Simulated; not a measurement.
## Dielectric response of AlAs (110) films

Wanted: ε of zincblende AlAs (110) by finite fields on slabs, and the band edges against the vacuum where run.

Method: plane-wave DFT, PBE, built-in PAW, in the first sound run; inputs show where later runs differ.

### Step 1. Set-up

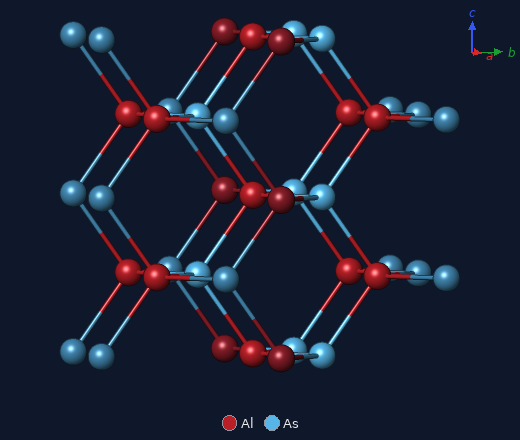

Start, viewed from the side, with the c axis up; aluminium red, arsenic blue. Some periodic images of atoms are drawn too.

The cell holds 10 atoms: 5 Al and 5 As. Its edges and angles: a = 4.002 Å, b = 5.660 Å, c = 26.004 Å, α = 90.0°, β = 90.0°, γ = 90.0°. It derives from AlAs (zincblende AlAs). Vacuum lies along c.

### Step 2. Relaxing the film, 10 atoms, units 5

The structure is relaxed first, because levels and dipoles at a surface follow the positions of the outer atoms.

Contents of input.yaml:

```yaml
crystal:
  lattice:
    - [4.00222438, 0.0, 0.0]
    - [0.0, 5.66, 0.0]
    - [0.0, 0.0, 26.004448763]
  atoms:
    - { symbol: Al, position: [0.5, 0.5, 0.3460946272] }
    - { symbol: As, position: [0.0, 0.75, 0.3460946272] }
    - { symbol: Al, position: [0.0, 0.0, 0.4230473136] }
    - { symbol: As, position: [0.5, 0.25, 0.4230473136] }
    - { symbol: Al, position: [0.5, 0.5, 0.5] }
    - { symbol: As, position: [0.0, 0.75, 0.5] }
    - { symbol: Al, position: [0.0, 0.0, 0.5769526864] }
    - { symbol: As, position: [0.5, 0.25, 0.5769526864] }
    - { symbol: Al, position: [0.5, 0.5, 0.6539053728] }
    - { symbol: As, position: [0.0, 0.75, 0.6539053728] }
kpoints:
  mp_grid: { grid: [8, 6, 1] }
hamiltonian:
  xc: pbe
scf:
  occupations: { method: fixed }
  convergence: { dr2_threshold: 1.0e-09 }
efield:
  axis: 3
  dipole_correction: true
  ramp_position: 0.97
  ramp_width: 0.06
relax:
  f_tol: 0.003
  max_steps: 100
output:
  write_potential: true
  write_density: true
  volumetric_format: npy
```

On the command line:

```console
$ dft run input.yaml --threads 4 --pin off --max-ram 8192MiB --backend cpu --events-out ev --progress --plain --runs-dir out
```

Numbers of over 12 decimals in the logs are rounded to 6 here.

Log:

```text
Engine: dft, aarch64-unknown-linux-gnu
Pseudopotentials: kind: paw
Pseudopotential: Al, paw, valence charge 3, recommended cutoff 420 eV (normal), Al.paw
Pseudopotential: As, paw, valence charge 15, recommended cutoff 420 eV (normal), As.paw
Functional definition: PBE
  parameter kappa = 0.804
  parameter beta = 0.066725
  exchange = pbe_x(kappa = kappa, mu = beta*pi^2/3)
  correlation = pbe_c(beta = beta)
Crystal: 10 atoms, lattice volume = 589.068 Å³
Basis set: ecut = 420 eV, 11581 PW (Γ), exchange–correlation on 54×80×360 points (8 copies of the dense FFT grid, shifted against one another)
Bands: 55, of which v1, the nominal top of the filled ones, is band 45 counted from 1 (44 counted from 0)
Symmetry: 2 space group operations
k-points: 20 of 48 (time reversal used)
Non-local potential: Al, projectors of the file, l = 0: 2, l = 1: 2, l = 2: 1
Non-local potential: As, projectors of the file, l = 0: 2, l = 1: 2, l = 2: 3, l = 3: 1
PAW form: soft (Blöchl's): semilocal exchange-correlation on the pseudo side does not see the compensation charge
PAW one-centre angular grid: Al, 110 points (default); XC on 64 Gauss nodes
PAW one-centre angular grid: As, 590 points (default); XC on 64 Gauss nodes
Initial density: superposition of atomic densities (neutral atoms: chi_scale 0, normalization atom), corrected by the library's trained network
Initial wavefunctions: pseudopotential atomic-orbital guess
Functional: x = pbe(κ = 0.804, μ = 0.219515), c = pbe(β = 0.066725)
SCF iter   1: F=—  HF=-26969.556516 eV  |F-HF|=—  |Δ(HF+E_count)|=         —  Δρ=1.76e-3  dr2=4.88e-2  ethr=1.77e-3  p=-0.000 e·Å  D=-5.09e-15 V/Å  ΔV_dip=0.00 eV  dr2_dipole=6.82e-11  V_vac-E_F(+/−)=4.76/4.76 eV  ⟨swp⟩=5.2  Hψ=3615  notcnv=0  defer=160
efield: sawtooth ramp at fractional position 0.9700 (set: `efield.ramp_position`, or a place that a band, a saddle search or an elastic batch's reference lends), width 0.0600; the density the first Hamiltonian is built on has a dipole p = -0.000 e·Å; the dipole correction subtracts the counter field D = -5.09e-15 V/Å, which shifts the + side's vacuum level by +0.00 eV against the − side's; the planar-averaged density in the ramp window peaks in size at 3.9e-6 e/Å³
preconditioner: auto → Resta (q_TF=auto, 1.995 Å⁻¹)  ε∞=2.6  [insulator: Δε(μ)=0.453 eV  Ē_g=7.742 eV  n_scr=84 (ndim 8)  ℏωp=9.7 eV  f_vac=0.556  ε∞_Penn≈2.6  vacuum switching on, ρ_ref=4.3e-3 e/Å³]
SCF iter   2: F=—  HF=-26969.549674 eV  |F-HF|=—  |Δ(HF+E_count)|=   6.84e-3  Δρ=8.23e-4  dr2=6.78e-3  ethr=5.42e-5  p=0.000 e·Å  D=1.26e-6 V/Å  ΔV_dip=-0.00 eV  dr2_dipole=9.75e-10  V_vac-E_F(+/−)=4.68/4.68 eV  ⟨swp⟩=3.1  Hψ=1709  notcnv=0  defer=160  κ⁻¹=1.0e0(r=1)
density mixer auto → broyden: gapped, with many states about μ (density of states about μ 0.55 of a free-electron gas's, 84 screened modes)
SCF iter   3: F=—  HF=-26969.550034 eV  |F-HF|=—  |Δ(HF+E_count)|=   3.61e-4  Δρ=3.82e-4  dr2=1.45e-3  ethr=7.54e-6  p=-0.000 e·Å  D=-4.79e-6 V/Å  ΔV_dip=0.00 eV  dr2_dipole=5.89e-9  V_vac-E_F(+/−)=4.67/4.67 eV  ⟨swp⟩=2.0  Hψ=1618  notcnv=0  defer=160  κ⁻¹=6.2e-2(r=2)
SCF iter   4: F=—  HF=-26969.550433 eV  |F-HF|=—  |Δ(HF+E_count)|=   3.99e-4  Δρ=1.01e-4  dr2=8.47e-5  ethr=1.61e-6  p=0.000 e·Å  D=1.39e-5 V/Å  ΔV_dip=-0.00 eV  dr2_dipole=5.72e-8  V_vac-E_F(+/−)=4.65/4.65 eV  ⟨swp⟩=2.0  Hψ=1367  notcnv=0  defer=160  κ⁻¹=3.7e-3(r=3)
SCF iter   5: F=—  HF=-26969.550483 eV  |F-HF|=—  |Δ(HF+E_count)|=   4.97e-5  Δρ=3.64e-5  dr2=1.07e-5  ethr=9.41e-8  p=-0.000 e·Å  D=-3.18e-5 V/Å  ΔV_dip=0.00 eV  dr2_dipole=2.85e-7  V_vac-E_F(+/−)=4.65/4.65 eV  ⟨swp⟩=2.0  Hψ=1380  notcnv=0  defer=150  κ⁻¹=1.1e-3(r=4)
SCF iter   6: F=—  HF=-26969.550497 eV  |F-HF|=—  |Δ(HF+E_count)|=   1.35e-5  Δρ=1.62e-5  dr2=3.43e-6  ethr=1.19e-8  p=0.000 e·Å  D=5.53e-5 V/Å  ΔV_dip=-0.00 eV  dr2_dipole=8.66e-7  V_vac-E_F(+/−)=4.65/4.66 eV  ⟨swp⟩=2.0  Hψ=1429  notcnv=0  defer=128  κ⁻¹=2.9e-4(r=5)
SCF iter   7: F=—  HF=-26969.550514 eV  |F-HF|=—  |Δ(HF+E_count)|=   1.72e-5  Δρ=9.79e-6  dr2=1.28e-6  ethr=3.81e-9  p=-0.000 e·Å  D=-3.60e-5 V/Å  ΔV_dip=0.00 eV  dr2_dipole=3.60e-7  V_vac-E_F(+/−)=4.65/4.65 eV  ⟨swp⟩=2.0  Hψ=1246  notcnv=0  defer=115  κ⁻¹=5.8e-5(r=6)
SCF iter   8: F=—  HF=-26969.550515 eV  |F-HF|=—  |Δ(HF+E_count)|=   7.71e-7  Δρ=4.54e-6  dr2=1.65e-7  ethr=1.42e-9  p=0.000 e·Å  D=5.79e-6 V/Å  ΔV_dip=-0.00 eV  dr2_dipole=9.25e-9  V_vac-E_F(+/−)=4.65/4.65 eV  ⟨swp⟩=2.0  Hψ=1308  notcnv=0  defer=116  κ⁻¹=8.7e-6(r=7)
SCF iter   9: F=—  HF=-26969.550515 eV  |F-HF|=—  |Δ(HF+E_count)|=   2.39e-7  Δρ=1.26e-6  dr2=1.31e-8  ethr=1.84e-10  p=-0.000 e·Å  D=-5.22e-8 V/Å  ΔV_dip=0.00 eV  dr2_dipole=1.53e-12  V_vac-E_F(+/−)=4.65/4.65 eV  ⟨swp⟩=2.0  Hψ=1408  notcnv=0  defer=116  κ⁻¹=4.4e-7(r=8)
SCF iter  10: F=—  HF=-26969.550515 eV  |F-HF|=—  |Δ(HF+E_count)|=   1.52e-8  Δρ=4.31e-7  dr2=1.14e-9  ethr=1.46e-11  p=0.000 e·Å  D=1.47e-8 V/Å  ΔV_dip=-0.00 eV  dr2_dipole=1.66e-13  V_vac-E_F(+/−)=4.65/4.65 eV  ⟨swp⟩=2.8  Hψ=1896  notcnv=0  defer=116  κ⁻¹=8.8e-7(r=8)
SCF iter  11: F=-26969.550515 eV  HF=-26969.550515 eV  |F-HF|=3.93e-10  |Δ(HF+E_count)|=   3.14e-9  Δρ=1.50e-7  dr2=1.54e-10  ethr=1.11e-12  p=-0.000 e·Å  D=-1.54e-8 V/Å  ΔV_dip=0.00 eV  dr2_dipole=5.98e-14  V_vac-E_F(+/−)=4.65/4.65 eV  ⟨swp⟩=7.8  Hψ=5562  notcnv=0
SCF 1 converged in 11 iterations: F = -26969.550515 eV  dr2 = 1.54e-10
  greatest PAW one-centre occupation: 0.999 electrons in one spin orbital (limit 2), on the As atom at site 1 (counted from 0), in its partial waves of l = 2
relax step   1: F+E_penalty+E_count = -26969.55051478 eV  Δ(F+E_penalty+E_count) = +0.000e0 eV  max|allowed force component| = 1.425e0 eV/Å  Δτ_max = 0.0000 Å  (11 SCF iters, accepted)
Initial density: handed on by an earlier stage of this run
Initial wavefunctions: those handed on with the density
iter 1 solved again at ethr=1.29e-4 eV; its pass at ethr=3.10e-3 eV (dr2=1.16e-1 eV) is discarded
SCF iter   1: F=—  HF=-26970.550869 eV  |F-HF|=—  |Δ(HF+E_count)|=         —  Δρ=3.83e-3  dr2=1.15e-1  ethr=1.29e-4  p=-0.000 e·Å  D=-1.54e-8 V/Å  ΔV_dip=0.00 eV  dr2_dipole=1.23e-12  V_vac-E_F(+/−)=4.97/4.97 eV  ⟨swp⟩=1.8  Hψ=3909  notcnv=0  defer=158
[...]
SCF 3 converged in 11 iterations: F = -26970.970026 eV  dr2 = 2.55e-10
relax step   3: F+E_penalty+E_count = -26970.97002575 eV  Δ(F+E_penalty+E_count) = -4.240e-1 eV  max|allowed force component| = 2.910e-1 eV/Å  Δτ_max = 0.1988 Å  (11 SCF iters, accepted)
[...]
relax step   4: F+E_penalty+E_count = -26971.02749943 eV  Δ(F+E_penalty+E_count) = -5.747e-2 eV  max|allowed force component| = 7.321e-2 eV/Å  Δτ_max = 0.1197 Å  (10 SCF iters, accepted)
[...]
relax step   5: F+E_penalty+E_count = -26971.02907104 eV  Δ(F+E_penalty+E_count) = -1.572e-3 eV  max|allowed force component| = 3.609e-2 eV/Å  Δτ_max = 0.0142 Å  (8 SCF iters, accepted)
[...]
relax step   6: F+E_penalty+E_count = -26971.02937272 eV  Δ(F+E_penalty+E_count) = -3.017e-4 eV  max|allowed force component| = 1.279e-2 eV/Å  Δτ_max = 0.0056 Å  (8 SCF iters, accepted)
SCF iter   1: F=—  HF=-26971.029371 eV  |F-HF|=—  |Δ(HF+E_count)|=         —  Δρ=2.81e-5  dr2=6.95e-6  ethr=4.91e-8  p=-0.000 e·Å  D=-1.69e-7 V/Å  ΔV_dip=0.00 eV  dr2_dipole=4.98e-12  V_vac-E_F(+/−)=5.22/5.22 eV  ⟨swp⟩=2.0  Hψ=1860  notcnv=0  defer=160
efield: sawtooth ramp at fractional position 0.9700 (set: `efield.ramp_position`, or a place that a band, a saddle search or an elastic batch's reference lends), width 0.0600; the density the first Hamiltonian is built on has a dipole p = -0.000 e·Å; the dipole correction subtracts the counter field D = -1.69e-7 V/Å, which shifts the + side's vacuum level by +0.00 eV against the − side's; the planar-averaged density in the ramp window peaks in size at 1.5e-7 e/Å³
preconditioner: auto → Resta (q_TF=auto, 1.995 Å⁻¹)  ε∞=2.5  [insulator: Δε(μ)=0.726 eV  Ē_g=7.853 eV  n_scr=84 (ndim 8)  ℏωp=9.7 eV  f_vac=0.565  ε∞_Penn≈2.5  vacuum switching on, ρ_ref=4.5e-3 e/Å³]
SCF iter   2: F=—  HF=-26971.029386 eV  |F-HF|=—  |Δ(HF+E_count)|=   1.49e-5  Δρ=1.36e-5  dr2=9.57e-7  ethr=7.72e-9  p=0.000 e·Å  D=1.86e-7 V/Å  ΔV_dip=-0.00 eV  dr2_dipole=5.66e-12  V_vac-E_F(+/−)=5.22/5.22 eV  ⟨swp⟩=2.0  Hψ=1458  notcnv=0  defer=67  κ⁻¹=1.0e0(r=1)
density mixer auto → broyden: gapped, where msr1 would fit the directions that read negative (density of states about μ 0.15 of a free-electron gas's, 84 screened modes)
SCF iter   3: F=—  HF=-26971.029385 eV  |F-HF|=—  |Δ(HF+E_count)|=   5.56e-8  Δρ=5.07e-6  dr2=1.22e-7  ethr=1.06e-9  p=-0.000 e·Å  D=-3.23e-7 V/Å  ΔV_dip=0.00 eV  dr2_dipole=1.77e-11  V_vac-E_F(+/−)=5.22/5.22 eV  ⟨swp⟩=2.0  Hψ=1333  notcnv=0  defer=67  κ⁻¹=7.8e-2(r=2)
SCF iter   4: F=—  HF=-26971.029385 eV  |F-HF|=—  |Δ(HF+E_count)|=   1.16e-8  Δρ=2.01e-6  dr2=2.53e-8  ethr=1.35e-10  p=0.000 e·Å  D=4.38e-7 V/Å  ΔV_dip=-0.00 eV  dr2_dipole=3.06e-11  V_vac-E_F(+/−)=5.22/5.22 eV  ⟨swp⟩=2.0  Hψ=1328  notcnv=0  defer=67  κ⁻¹=1.9e-2(r=3)
SCF iter   5: F=—  HF=-26971.029385 eV  |F-HF|=—  |Δ(HF+E_count)|=   3.59e-9  Δρ=5.09e-7  dr2=1.89e-9  ethr=2.81e-11  p=-0.000 e·Å  D=-3.58e-7 V/Å  ΔV_dip=0.00 eV  dr2_dipole=2.16e-11  V_vac-E_F(+/−)=5.22/5.22 eV  ⟨swp⟩=2.0  Hψ=1367  notcnv=0  defer=67  κ⁻¹=8.8e-4(r=4)
SCF iter   6: F=-26971.029385 eV  HF=-26971.029385 eV  |F-HF|=6.18e-11  |Δ(HF+E_count)|=  7.57e-10  Δρ=1.65e-7  dr2=2.64e-10  ethr=1.11e-12  p=0.000 e·Å  D=6.10e-7 V/Å  ΔV_dip=-0.00 eV  dr2_dipole=5.84e-11  V_vac-E_F(+/−)=5.22/5.22 eV  ⟨swp⟩=7.6  Hψ=5630  notcnv=0
SCF 7 converged in 6 iterations: F = -26971.029385 eV  dr2 = 2.64e-10
relax step   7: F+E_penalty+E_count = -26971.02938546 eV  Δ(F+E_penalty+E_count) = -1.274e-5 eV  max|allowed force component| = 1.562e-3 eV/Å  Δτ_max = 0.0015 Å  (6 SCF iters, accepted)
NSCF: frozen V_eff on 20 k-points
the band table was solved once a step of the walk had ended and its energy, with any forces and stress, was formed, with the checks that follow a solve (6228 applications of the Hamiltonian). They found nothing against the state; the energy, forces and stress were not computed again (output.eigenvalues in the input reference)
WARN: The output density's exchange-correlation potential varies sharply where the density is thin. Do not read a vacuum level from v_tot or v_xc, or from such a field of the output density. On a cell that repeats whose density bears no net charge and no dipole along the vacuum's axis use v_es (v_loc + v_h of the components); under efield.dipole_correction with no amplitude use v_es + v_field, which holds any externa [...]
SCF converged after 6 iterations
Stability not checked: this state was not tested for a lower state beside it, because the mixer in use, unlike msr1, does not test its closes by its own steps (another_mixer; see scf.mixing.algorithm and scf.lower_state_search)
Free energy (F): -26971.029385 eV
Harris-Foulkes:  -26971.029385 eV  (|F-HF|=6.18e-11)
Internal energy: -26971.029385 eV  (E = F + TS)
E sigma→0 (E₀):  -26971.029385 eV
Fermi energy:    -0.730066 eV
Dipole field:    D = -0.000005 V/Å  (p = -0.000018 e·Å, saw-weighted, corrected)
Work function:   Φ+ = 5.2237 eV   Φ− = 5.2236 eV
Levels:          The Fermi level and band energies are counted from a zero that moves with the ramp; work functions are not
--- Per-component energies (eV) ---
  E_band       = -1959.944669
  E_kinetic    = 625.110032
  E_local      = -61994.167680  (includes V_loc(G=0)·N_el)
  E_nonlocal   = -3300.455315
  E_hartree    = 31052.672660
  E_xc         = -591.313997
  E_vxc        = -536.303783  (∫ρ·V_xc dr)
  E_paw        = -11513.473062  (= ΣΔE_a)
  E_vpaw       = 1140.526496  (= ΣTr[D̂ρ^β])
  E_aug_tail   = 0.000030  (compensation charges beyond the density's cutoff)
  E_efield     = 0.000000  (sawtooth field / dipole correction)
  E_vefield    = 0.000000  (∫n·V_field dr)
  E_ewald      = 18750.597945
  E_smearing   = -0.000000  (= −TS)
  E_closure    = 0.000000  (closes the sum)
  Σ components = -26971.029385   (vs F -26971.029385, Δ=0.00e0)
--- Forces (eV/Å), atoms counted from 1 ---
  atom   1  Al     0.00000000    -0.00026386    -0.00004756
  atom   2  As     0.00000000     0.00002932     0.00051593
  atom   3  Al     0.00000000     0.00033763    -0.00060166
  atom   4  As     0.00000000     0.00046538    -0.00002806
  atom   5  Al     0.00000000    -0.00156208    -0.00000345
  atom   6  As     0.00000000     0.00042556     0.00000614
  atom   7  Al     0.00000000     0.00033619     0.00059534
  atom   8  As     0.00000000     0.00046681     0.00003559
  atom   9  Al     0.00000000    -0.00026685     0.00004565
  atom  10  As     0.00000000     0.00002834    -0.00051303
  max |Σ_I F_I| component: 4.89e-6 eV/Å
--- Band table (eV; the first three rows and the last of 20) ---
  k-point 0: bands = [... 41 lower, -1.2959, -1.1531, -1.0252, -0.7301, 0.8541, 1.0940, 1.4513, 1.8966, ... 6 higher]
  k-point 1: bands = [... 41 lower, -1.3898, -1.1285, -1.1082, -0.9221, 0.9551, 1.4995, 1.5151, 1.9287, ... 6 higher]
  k-point 2: bands = [... 41 lower, -1.3835, -1.3498, -1.3283, -1.1157, 1.1757, 1.5063, 1.7427, 1.8664, ... 6 higher]
  k-point 19: bands = [... 41 lower, -2.2585, -1.8687, -1.2789, -1.2783, 0.8073, 1.6677, 2.0974, 2.5038, ... 6 higher]
--- Relaxed structure (7 steps of the walk, 7 accepted, 0 SCFs on fresh bases) ---
  F+E_penalty+E_count = -26971.02938546 eV   max|allowed force component| = 1.562e-3 eV/Å
  atoms:
    - { symbol: Al, position: [0.5, 0.555759, 0.361700] }
    - { symbol: As, position: [0.0, 0.763778, 0.334032] }
    - { symbol: Al, position: [0.0, -0.028554, 0.418284] }
    - { symbol: As, position: [0.5, 0.226715, 0.421922] }
    - { symbol: Al, position: [0.5, 0.478274, 0.500000] }
    - { symbol: As, position: [0.0, 0.736329, 0.500000] }
    - { symbol: Al, position: [0.0, -0.028554, 0.581716] }
    - { symbol: As, position: [0.5, 0.226715, 0.578078] }
    - { symbol: Al, position: [0.5, 0.555759, 0.638300] }
    - { symbol: As, position: [0.0, 0.763778, 0.665968] }
```

Elapsed: 1.9 min, on 4 threads of Arm Neoverse V1, shared host; peak memory 1.3 GiB.

Step by step:

| step | energy less that of the first step (eV) | largest force component (eV/Å) |
| --- | --- | --- |
| 1 | 0.0000 | 1.4249 |
| 2 | -0.9955 | 0.8402 |
| 3 | -1.4195 | 0.2910 |
| 4 | -1.4770 | 0.0732 |
| 5 | -1.4786 | 0.0361 |
| 6 | -1.4789 | 0.0128 |
| 7 | -1.4789 | 0.0016 |

Forces are held to the 2 operations that the run works with; a distortion that breaks them can't arise in this run.

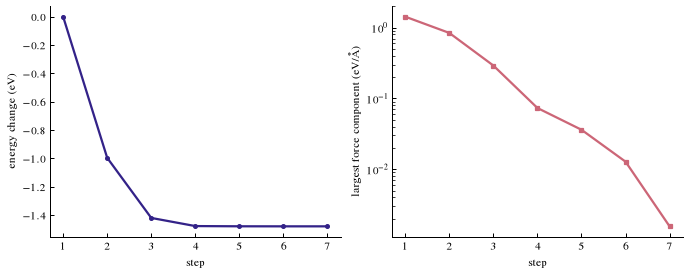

Energy and largest force along the relaxation.

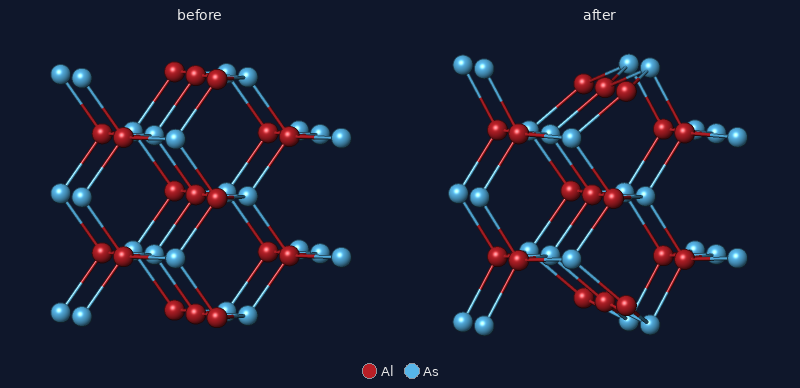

The structure before and after the relaxation, drawn at the same scale.

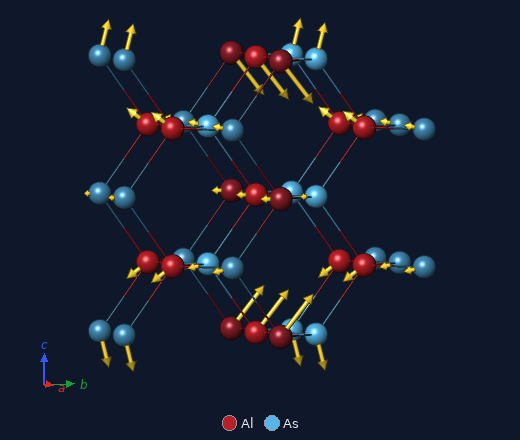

Displacements in the relaxation, exaggerated; the longest in the cell stands for 0.51 Å. Some periodic images of atoms are drawn too.

The atoms that moved most (Å):

| atom | dx | dy | dz | length |
| --- | --- | --- | --- | --- |
| Al1 | 0.000 | 0.316 | 0.406 | 0.514 |
| Al9 | 0.000 | 0.316 | -0.406 | 0.514 |
| As2 | 0.000 | 0.078 | -0.314 | 0.323 |
| As10 | 0.000 | 0.078 | 0.314 | 0.323 |
| Al7 | 0.000 | -0.162 | 0.124 | 0.204 |
| Al3 | 0.000 | -0.162 | -0.124 | 0.204 |
| As8 | 0.000 | -0.132 | 0.029 | 0.135 |
| As4 | 0.000 | -0.132 | -0.029 | 0.135 |

Numbers from this step:

- gap on the k-mesh: 0.7261 eV
- dipole along the normal: -1.75e-5 e·Å
- ionisation energy, upper face: 5.224 eV
- electron affinity, upper face: 4.498 eV

Running mean over 2.001 Å of the planar mean; the ramp of the sawtooth is left out. Table of electron's electrostatic potential energy less the highest filled level by z:

| z (Å) | electron's electrostatic potential energy less the highest filled level (eV) |
| --- | --- |
| 4 | 5.22 |
| 6 | 5.18 |
| 8 | 2.18 |
| 10 | -1.81 |
| 12 | -1.08 |
| 14 | -1.08 |
| 16 | -1.81 |
| 18 | 2.17 |
| 20 | 5.18 |
| 22 | 5.22 |

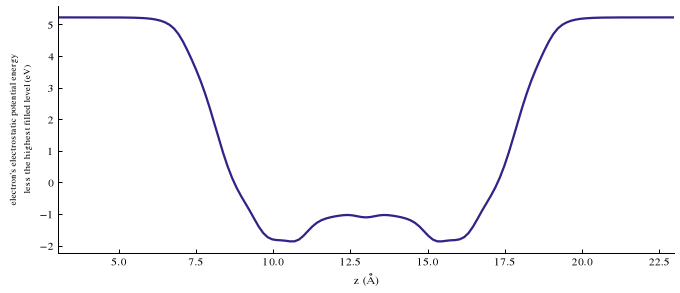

Electron's electrostatic potential energy less the highest filled level, plotted against z.

The relaxation took 7 steps and lowered the energy by 1.5 eV; the largest force on the free atoms ends at 0.0016 eV/Å.

The gap is 0.73 eV, with the valence edge 5.22 eV and the conduction edge 4.50 eV under the upper vacuum level.

(Part 1 of 5 ends here.)

[Logs are printed without paths, hosts, clocks, repeated set-up lines and the standing remarks that a program may print on its own settings, such as how far it seeks lower states.]

[Hosts, paths, dates, database ids (printed as entryN), source tags and the programs' standing remarks are cut or masked in the printed files.]

[Maps of the electrostatic potential energy from the program leave out the sawtooth potential of an applied field or a dipole correction, so their vacuum need not be flat; planar profiles and work functions include it.]
